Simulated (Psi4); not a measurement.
**AgBr (silver bromide) at OMP2/def2-TZVPPD (core potential, density fitting for correlation)**

What is the energy change on altering one bond length of AgBr (silver bromide) at OMP2/def2-TZVPPD (core potential, density fitting for correlation)? 

Program for the calculation: Psi4 1.11.

1 further run of the same task is left out (it didn't finish).

## 1. The system as given

The species is AgBr (2 atoms), meant as a singlet with charge 0. SMILES: `[Br][Ag]`. The coordinates come from a PBE0-D4/def2-TZVP relaxation.

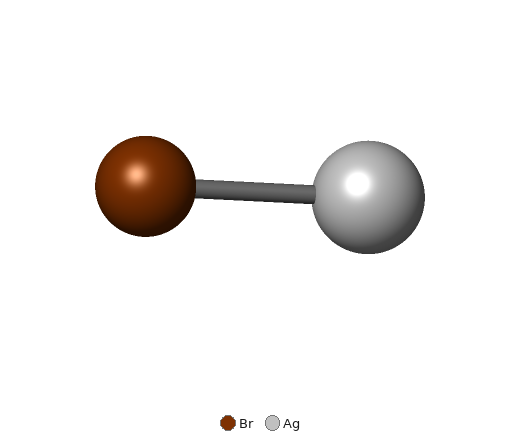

Viewed from a chosen angle; bromine brown, silver light grey.

## 2. The energy at OMP2/def2-TZVPPD (core potential, density fitting for correlation)

Input file agbr.py:

```python
import psi4

psi4.set_memory(1600000000)
psi4.set_num_threads(1)
psi4.core.set_output_file('run.log', False)

geom = psi4.geometry("""
0 1
Br
Ag 1 2.408705
symmetry c1
no_reorient
no_com
""")

psi4.set_options(dict(reference='rhf', puream=True, e_convergence=1e-09, d_convergence=1e-08, scf_type='pk', num_frozen_docc=9))

E = psi4.energy("omp2/def2-TZVPPD")
print(f'omp2/def2-TZVPPD energy: {E:.10f} Eh')
```

On the command line:

```bash
$ python agbr.py
```

run.log:

```text
[...]
    !!!  WARNING: ECP capability is in beta. Please check occupations closely.  !!!
[...]
  Running in c1 symmetry.
[...]
  Nuclear repulsion =  146.096282066732982
[...]
  Multiplicity = 1
[...]
  Nalpha       = 27
  Nbeta        = 27
[...]
    Number of basis functions: 113
[...]
   @RHF iter   1: -2718.27741535099267   -1.90459e+00   1.14548e-02 DIIS/ADIIS
[...]
   @RHF iter  12: -2718.58974037037660   -5.45697e-12   6.22175e-09 DIIS
[...]
    Orbital Energies [Eh]
    ---------------------
    Doubly Occupied:
       1A   -489.948334     2A    -65.090666     3A    -58.445399
       4A    -58.444887     5A    -58.444887     6A     -9.763254
       7A     -7.372933     8A     -7.370039     9A     -7.370039
      10A     -4.382979    11A     -3.114289    12A     -3.112929
      13A     -3.112929    14A     -3.109548    15A     -3.109548
      16A     -2.839632    17A     -2.837083    18A     -2.837083
      19A     -0.926464    20A     -0.571963    21A     -0.568679
      22A     -0.568679    23A     -0.561552    24A     -0.561552
      25A     -0.376408    26A     -0.357457    27A     -0.357457
[...]
  @RHF Final Energy: -2718.58974037037660
   => Energetics <=
    Nuclear Repulsion Energy =            146.0962820667329822
    One-Electron Energy =               -4138.2587028048146749
    Two-Electron Energy =                1273.5726803677050611
    Total Energy =                      -2718.5897403703766031
[...]
 Multipole Moments:
 ------------------------------------------------------------------------------------
     Multipole            Electronic (a.u.)      Nuclear  (a.u.)        Total (a.u.)
 ------------------------------------------------------------------------------------
 L = 1.  Multiply by 2.5417464519 to convert [e a0] to [Debye]
 Dipole X            :         -0.0000000            0.0000000           -0.0000000
 Dipole Y            :          0.0000000            0.0000000            0.0000000
 Dipole Z            :         57.6945143          -54.9239964            2.7705180
 Magnitude           :                                                    2.7705180
[...]
	Warning: cc_lambda option is changed to TRUE
	For this residual convergence, default PCG convergence is:     1.00e-07
[...]
	DF-MP2 Total Energy (a.u.)         : -2719.52535364268306
[...]
	DF-MP2 Total Energy (a.u.)         : -2719.53472158891100
[...]
	DF-OMP2 Total Energy (a.u.)        : -2719.53472158888280
[...]
```

Standard output:

```text
omp2/def2-TZVPPD energy: -2719.5347215889 Eh
```

Run time: 1.8 min. Hardware: 1 thread of Intel Xeon Platinum 8259CL at 2.50GHz (Skylake/Cascade Lake), shared host; peak memory 0.55 GiB.

## 3. The distorted shape

Input file job.dat:

```
memory 1.6 GB

molecule molecule1 {
  0 1
  Br
  Ag 1 R2

  R2 = 2.77
  symmetry c1
  no_reorient
  no_com
}

set {
  basis def2-TZVPPD
  puream true
  e_convergence 1e-09
  d_convergence 1e-08
  scf_type pk
  num_frozen_docc 9
}

E = energy('omp2')
```

On the command line:

```bash
$ psi4 -i job.dat -o job.out -n 1
```

job.out:

```text
[...]
    !!!  WARNING: ECP capability is in beta. Please check occupations closely.  !!!
[...]
  Running in c1 symmetry.
[...]
  Nuclear repulsion =  127.040738301642605
[...]
  Multiplicity = 1
[...]
  Nalpha       = 27
  Nbeta        = 27
[...]
    Number of basis functions: 113
[...]
   @RHF iter   1: -2718.26408718752600   -2.01453e+00   1.14532e-02 DIIS/ADIIS
[...]
   @RHF iter  13: -2718.58381160316731   -1.36424e-12   3.42055e-09 DIIS
[...]
    Orbital Energies [Eh]
    ---------------------
    Doubly Occupied:
       1A   -489.932558     2A    -65.074399     3A    -58.429212
       4A    -58.428627     5A    -58.428627     6A     -9.746338
       7A     -7.355776     8A     -7.353094     9A     -7.353094
      10A     -4.397401    11A     -3.097212    12A     -3.096012
      13A     -3.096012    14A     -3.092604    15A     -3.092604
      16A     -2.853634    17A     -2.853634    18A     -2.852708
      19A     -0.898274    20A     -0.579061    21A     -0.579061
      22A     -0.578975    23A     -0.578439    24A     -0.578439
      25A     -0.357563    26A     -0.342249    27A     -0.342249
[...]
  @RHF Final Energy: -2718.58381160316731
   => Energetics <=
    Nuclear Repulsion Energy =            127.0407383016426053
    One-Electron Energy =               -4100.5133813504471618
    Two-Electron Energy =                1254.8888314456371518
    Total Energy =                      -2718.5838116031673053
[...]
 Multipole Moments:
 ------------------------------------------------------------------------------------
     Multipole            Electronic (a.u.)      Nuclear  (a.u.)        Total (a.u.)
 ------------------------------------------------------------------------------------
 L = 1.  Multiply by 2.5417464519 to convert [e a0] to [Debye]
 Dipole X            :         -0.0000000            0.0000000           -0.0000000
 Dipole Y            :         -0.0000000            0.0000000           -0.0000000
 Dipole Z            :         66.5878477          -63.1623507            3.4254970
 Magnitude           :                                                    3.4254970
[...]
	Warning: cc_lambda option is changed to TRUE
	For this residual convergence, default PCG convergence is:     1.00e-07
[...]
	DF-MP2 Total Energy (a.u.)         : -2719.50665133099710
[...]
	DF-MP2 Total Energy (a.u.)         : -2719.51584254202453
[...]
	DF-OMP2 Total Energy (a.u.)        : -2719.51584254202544
[...]
```

Wall time 1.9 min (1 thread of Intel Xeon Platinum 8259CL at 2.50GHz (Skylake/Cascade Lake), shared host); peak memory 0.55 GiB.

## 4. Summary of results

At OMP2/def2-TZVPPD (core potential, density fitting for correlation), 9 core orbitals frozen:

```
                                                           quantity           value
                                          first shape: total energy  -2719.53472 Eh
                   first shape: HOMO energy (Hartree–Fock orbitals)        -9.73 eV
                   first shape: LUMO energy (Hartree–Fock orbitals)        -0.51 eV
                 first shape: HOMO–LUMO gap (Hartree–Fock orbitals)         9.22 eV
           first shape: correlation energy (9 core orbitals frozen)      -945.0 mEh
                                      distorted shape: total energy  -2719.51584 Eh
               distorted shape: HOMO energy (Hartree–Fock orbitals)        -9.31 eV
               distorted shape: LUMO energy (Hartree–Fock orbitals)        -0.94 eV
             distorted shape: HOMO–LUMO gap (Hartree–Fock orbitals)         8.37 eV
       distorted shape: correlation energy (9 core orbitals frozen)      -932.0 mEh
energy change with the Br1–Ag2 bond stretched from 2.409 to 2.770 Å        0.514 eV
```

What this shows: With the Br1–Ag2 bond stretched from 2.409 to 2.770 Å the energy rises by 0.51 eV (49.6 kJ/mol). The first shape isn't relaxed at this level, so the change isn't measured from a minimum.
